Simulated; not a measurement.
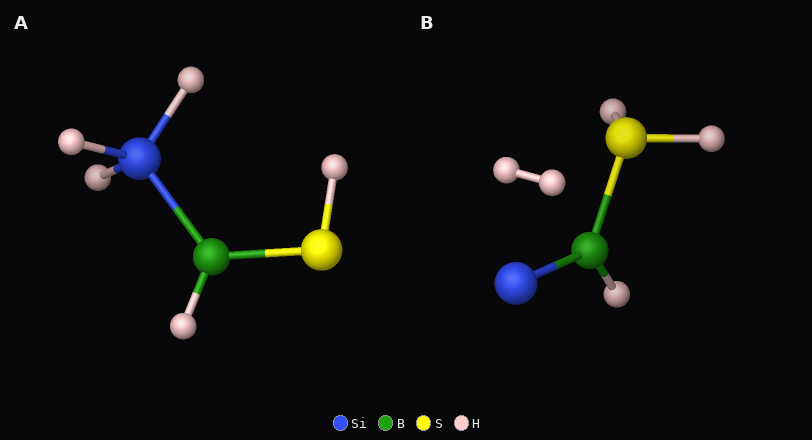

2 stationary structures of one formula. Geometries: PBE0-D4/def2-TZVP. Electronic energies: PBE0-D4/def2-TZVP, without zero-point energy. No frequency run is at hand to confirm each as a minimum. Each is one conformer, not always the lowest.

Which is lowest in energy, and by how much?

A is lowest (Cs); B lies 392.9 kJ/mol above it.

Cost: of two timed runs behind this (inputs of 8 atoms), the shorter took 31 s of wall time and the longer 36 s, on 2 threads of Arm Neoverse V2. The hosts were shared with other jobs. The program was a development build.
